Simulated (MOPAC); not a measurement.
# CH7FGeO2Si (SMILES CO[SiH](F)[O][GeH3]): AM1

What is the adiabatic ionisation energy of CH7FGeO2Si at AM1? 

Program for the calculation: MOPAC 23.2.5.

7 further runs of the same task are left out: 1 that didn't finish, 6 set aside as unsound or not needed.

### 1 The molecule

The species is CH7FGeO2Si (13 atoms), meant as a singlet with charge 0. As SMILES, `CO[SiH](F)[O][GeH3]`. All atoms were displaced at random from a relaxed shape. The run starts from this shape.

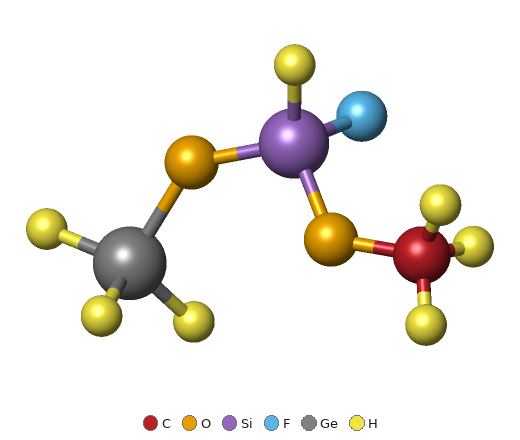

The structure, seen from a chosen angle (carbon red, oxygen amber, silicon purple, fluorine blue, germanium grey, hydrogen yellow).

### 2 A geometry optimisation at AM1

calc.mop reads:

```
AM1 EF PRECISE GNORM=0.05 CYCLES=300 MULLIK DISP AUX(PRECISION=6) T=10M THREADS=1
CH7FGeO2Si, AM1
CO[SiH](F)[O][GeH3]
C      0.419080    -2.202428     0.591832
O      0.392011    -0.822047     0.283044
Si    -0.115432    -0.177514    -1.125181
F     -1.582972    -0.721611    -1.425711
O     -0.127433     1.408953    -0.943015
Ge    -0.234199     2.500544     0.456263
H     -0.579080    -2.641468     0.533507
H      1.058852    -2.767619    -0.126012
H      0.818424    -2.334734     1.592404
H      0.724046    -0.570338    -2.269240
H     -1.334803     1.972990     1.379276
H      1.136368     2.499756     1.162768
H     -0.566368     3.848340    -0.107125
```

Launch:

```sh
$ mopac calc.mop
```

calc.out:

```text
MOPAC v23.2.5
AM1 CALCULATION RESULTS
[...]
 *  GNORM      - EXIT WHEN GRADIENT NORM DROPS BELOW 0.050
[...]
           Empirical Formula: C H7 O2 Si F Ge  =    13 atoms
      MOLECULAR POINT GROUP   :   C1
[...]
 CYCLE:     1 TIME:   0.008 TIME LEFT: 10.00M  GRAD.:   213.531 HEAT: -204.7346
[...]
 CYCLE:   183 TIME:   0.000 TIME LEFT:  9.99M  GRAD.:     0.042 HEAT: -221.9362
[...]
     SCF FIELD WAS ACHIEVED
[...]
                              SUM =       -221.93620 KCAL/MOL = FINAL HEAT OF FORMATION
          TOTAL ENERGY            =      -1520.20660 EV
          ELECTRONIC ENERGY       =      -4673.51158 EV
          CORE-CORE REPULSION     =       3153.30498 EV
          COSMO AREA              =        161.83 SQUARE ANGSTROMS
          COSMO VOLUME            =        160.24 CUBIC ANGSTROMS
          GRADIENT NORM           =          0.04208          =       0.01167 PER ATOM
          IONIZATION POTENTIAL    =         10.806972 EV
          HOMO LUMO ENERGIES (EV) =        -10.807  0.430
          NO. OF FILLED LEVELS    =         19
          MOLECULAR WEIGHT        =        170.7390         POINT GROUP:  C1
[...]
                             CARTESIAN COORDINATES
   1    C        0.832619497    -2.129905581     0.532243884
   2    O       -0.216054147    -1.232344858     0.366246884
   3   Si       -0.294400172    -0.332312707    -1.141999607
   4    F       -1.855699001    -0.348932401    -1.525014932
   5    O        0.139092733     1.276677271    -0.798616155
   6   Ge       -0.206114707     2.567203484     0.473437631
   7    H        0.412406924    -3.060521255     0.999082298
   8    H        1.320031804    -2.390811569    -0.444025484
   9    H        1.597005421    -1.685815321     1.224363653
  10    H        0.565851570    -0.876566258    -2.162474012
  11    H       -1.672604287     2.399085992     0.898741987
  12    H        0.793739306     2.290884125     1.606434763
  13    H        0.064668941     3.875467314    -0.283490682
[...]
              NET ATOMIC CHARGES AND DIPOLE CONTRIBUTIONS
  ATOM NO.   TYPE          CHARGE      No. of ELECS.   s-Pop       p-Pop
    1          C          -0.021892        4.0219     1.22730     2.79460
    2          O          -0.605544        6.6055     1.86553     4.74002
    3         Si           1.646451        2.3535     0.74212     1.61143
    4          F          -0.465582        7.4656     1.88000     5.58558
    5          O          -0.880254        6.8803     1.85408     5.02618
    6         Ge           0.980931        3.0191     0.89559     2.12348
    7          H           0.077556        0.9224     0.92244
    8          H           0.037033        0.9630     0.96297
    9          H           0.060070        0.9399     0.93993
   10          H          -0.304854        1.3049     1.30485
   11          H          -0.174024        1.1740     1.17402
   12          H          -0.178341        1.1783     1.17834
[...]
 DIPOLE           X         Y         Z       TOTAL
 POINT-CHG.     1.489     0.729     0.784     1.834
 HYBRID        -0.031    -0.376    -0.362     0.523
 SUM            1.458     0.353     0.423     1.559
[...]
 * JOB ENDED NORMALLY *
[...]
```

Wall time 0.44 s (1 thread of Arm Neoverse V2, shared host).

Step by step:

```tsv
step	energy from the first frame kept (eV)	largest force (eV/Å)
0	0.0000	5.8245
8	-0.7023	0.2460
16	-0.7072	0.0564
24	-0.7093	0.0327
32	-0.7128	0.0402
40	-0.7138	0.0223
48	-0.7157	0.0236
56	-0.7163	0.0242
64	-0.7225	0.1876
72	-0.7336	0.1436
80	-0.7389	0.0895
88	-0.7406	0.0214
96	-0.7410	0.0116
104	-0.7412	0.0186
112	-0.7414	0.1077
120	-0.7437	0.0447
128	-0.7441	0.0352
136	-0.7449	0.0136
144	-0.7456	0.0262
152	-0.7458	0.0096
160	-0.7458	0.0032
168	-0.7458	0.0145
176	-0.7459	0.0153
182	-0.7459	0.0009
```

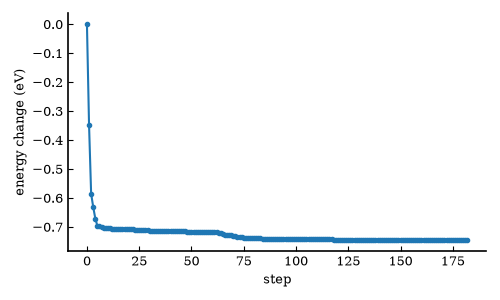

Energy along the run.

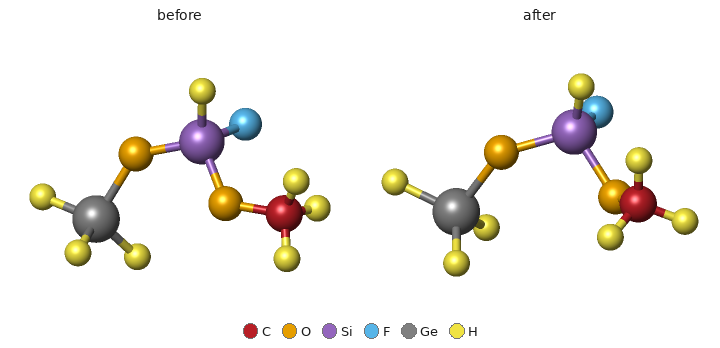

Before and after, at one scale.

After the run. Bond lengths: C1–O2 1.390 Å, O2–Si3 1.758 Å, Si3–F4 1.608 Å, Si3–O5 1.701 Å, O5–Ge6 1.845 Å, C1–H7 1.123 Å, C1–H8 1.122 Å, C1–H9 1.123 Å, Si3–H10 1.441 Å, Ge6–H11 1.536 Å, Ge6–H12 1.536 Å, Ge6–H13 1.536 Å. Some angles: C1–O2–Si3 117.8°, O2–Si3–F4 104.0°, O2–Si3–O5 107.4°, F4–Si3–O5 107.8°, Si3–O5–Ge6 138.9°, O2–C1–H7 107.6°, O2–C1–H8 112.0°, O2–C1–H9 109.4°, O2–Si3–H10 112.8°, F4–Si3–H10 114.0°.

### 3 The doublet cation: a geometry optimisation at AM1

ch7fgeo2si.mop reads:

```
DOUBLET DISP UHF GNORM=0.05 CHARGE=1 CYCLES=300 AM1 AUX(PRECISION=6) THREADS=1
CH7FGeO2Si

C      0.832619 +1    -2.129906 +1     0.532244 +1
O     -0.216054 +1    -1.232345 +1     0.366247 +1
Si    -0.294400 +1    -0.332313 +1    -1.142000 +1
F     -1.855699 +1    -0.348932 +1    -1.525015 +1
O      0.139093 +1     1.276677 +1    -0.798616 +1
Ge    -0.206115 +1     2.567203 +1     0.473438 +1
H      0.412407 +1    -3.060521 +1     0.999082 +1
H      1.320032 +1    -2.390812 +1    -0.444025 +1
H      1.597005 +1    -1.685815 +1     1.224364 +1
H      0.565852 +1    -0.876566 +1    -2.162474 +1
H     -1.672604 +1     2.399086 +1     0.898742 +1
H      0.793739 +1     2.290884 +1     1.606435 +1
H      0.064669 +1     3.875467 +1    -0.283491 +1
```

Launch:

```sh
$ mopac ch7fgeo2si.mop
```

ch7fgeo2si.out, shortened:

```text
MOPAC v23.2.5
AM1 CALCULATION RESULTS
[...]
 *  GNORM      - EXIT WHEN GRADIENT NORM DROPS BELOW 0.050
[...]
           Empirical Formula: C H7 O2 Si F Ge  =    13 atoms
      MOLECULAR POINT GROUP   :   C1
[...]
 CYCLE:     1 TIME:   0.156 TIME LEFT:  2.00D  GRAD.:   179.503 HEAT:  10.32673
[...]
 CYCLE:   209 TIME:   0.000 TIME LEFT:  2.00D  GRAD.:     0.050 HEAT: -9.132341
[...]
     SCF FIELD WAS ACHIEVED
[...]
                              SUM =         -9.13234 KCAL/MOL = FINAL HEAT OF FORMATION
          TOTAL ENERGY            =      -1510.97855 EV
          ELECTRONIC ENERGY       =      -4689.31192 EV
          CORE-CORE REPULSION     =       3178.33337 EV
          COSMO AREA              =        163.73 SQUARE ANGSTROMS
          COSMO VOLUME            =        162.45 CUBIC ANGSTROMS
          GRADIENT NORM           =          0.04975          =       0.01380 PER ATOM
          IONIZATION POTENTIAL    =         14.937094 EV
          ALPHA SOMO LUMO (EV)    =        -14.940 -4.775
          BETA  SOMO LUMO (EV)    =        -14.937 -7.520
          NO. OF ALPHA ELECTRONS  =         19
          NO. OF BETA  ELECTRONS  =         18
          MOLECULAR WEIGHT        =        170.7390         POINT GROUP:  C1
[...]
                             CARTESIAN COORDINATES
[...]
              NET ATOMIC CHARGES AND DIPOLE CONTRIBUTIONS
  ATOM NO.   TYPE          CHARGE      No. of ELECS.   s-Pop       p-Pop
    1          C          -0.098262        4.0983     1.25771     2.84055
    2          O          -0.242994        6.2430     1.87135     4.37164
    3         Si           1.709035        2.2910     0.75152     1.53944
    4          F          -0.415224        7.4152     1.87720     5.53802
    5          O          -0.931878        6.9319     1.84059     5.09128
    6         Ge           1.058107        2.9419     0.91750     2.02439
    7          H           0.224487        0.7755     0.77551
    8          H           0.141641        0.8584     0.85836
    9          H           0.231025        0.7690     0.76898
   10          H          -0.217488        1.2175     1.21749
   11          H          -0.152558        1.1526     1.15256
   12          H          -0.157444        1.1574     1.15744
[...]
                    (S**2)  =    0.757714
[...]
 * JOB ENDED NORMALLY *
[...]
```

It took 0.72 s on 1 thread of Arm Neoverse V2, shared host.

The path in brief:

```tsv
step	energy from the first frame kept (eV)	largest force (eV/Å)
0	0.0000	5.1199
9	-0.6791	0.5460
18	-0.7161	0.0573
27	-0.7262	0.0846
36	-0.7325	0.0833
45	-0.7364	0.0300
54	-0.7389	0.0453
63	-0.7405	0.0274
72	-0.7459	0.0649
81	-0.7542	0.1746
90	-0.7643	0.0715
99	-0.7928	0.1617
108	-0.8117	0.2005
117	-0.8312	0.0741
126	-0.8388	0.1571
135	-0.8431	0.0346
144	-0.8433	0.0270
153	-0.8433	0.0069
162	-0.8434	0.0076
171	-0.8434	0.0035
180	-0.8434	0.0032
189	-0.8434	0.0035
198	-0.8437	0.0061
207	-0.8438	0.0029
208	-0.8438	0.0012
```

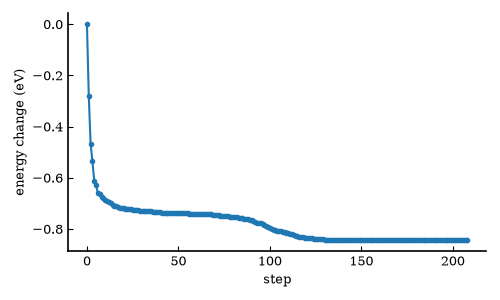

Energy along the run.

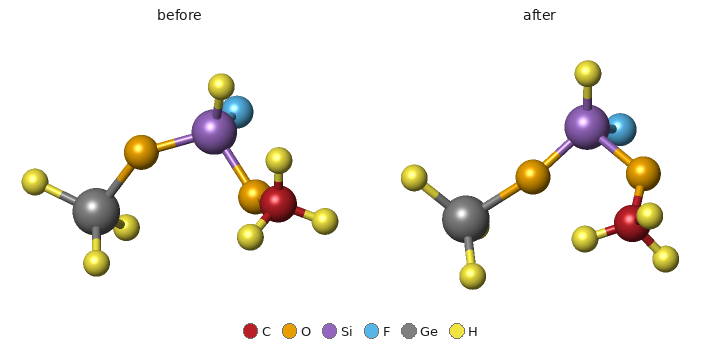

Before and after, at one scale.

After the run. Bond lengths: C1–O2 1.338 Å, O2–Si3 1.914 Å, Si3–F4 1.593 Å, Si3–O5 1.655 Å, O5–Ge6 1.868 Å, C1–H7 1.150 Å, C1–H8 1.121 Å, C1–H9 1.154 Å, Si3–H10 1.429 Å, Ge6–H11 1.533 Å, Ge6–H12 1.532 Å, Ge6–H13 1.533 Å. Some angles: C1–O2–Si3 127.4°, O2–Si3–F4 97.7°, O2–Si3–O5 93.9°, F4–Si3–O5 113.2°, Si3–O5–Ge6 154.9°, O2–C1–H7 107.9°, O2–C1–H8 114.6°, O2–C1–H9 106.9°, O2–Si3–H10 99.6°, F4–Si3–H10 120.4°.

### 4 Outcome

At AM1:

| quantity | value |
| --- | --- |
| run 1, AM1: total energy at the end | -55.86656 Eh |
| run 1, AM1: dipole moment | 1.56 D |
| run 1, AM1: HOMO energy | -10.81 eV |
| run 1, AM1: LUMO energy | 0.43 eV |
| run 1, AM1: HOMO–LUMO gap | 11.24 eV |
| run 1, AM1: heat of formation | -221.9 kcal/mol |
| doublet cation: total energy at the end | -55.52744 Eh |
| doublet cation: HOMO energy (over α and β) | -14.94 eV |
| doublet cation: LUMO energy (over α and β) | -7.52 eV |
| doublet cation: heat of formation | -9.1 kcal/mol |
| doublet cation: ⟨S²⟩ | 0.758 |
| adiabatic ionisation energy (to the doublet cation, no zero-point term) | 9.228 eV |

In words: The adiabatic ionisation energy (to the doublet cation, no zero-point term) is 9.23 eV (890 kJ/mol). The optimisation (run 1, AM1) took 182 steps and changed the energy by -0.746 eV. The optimisation (doublet cation) took 208 steps and changed the energy by -0.844 eV.
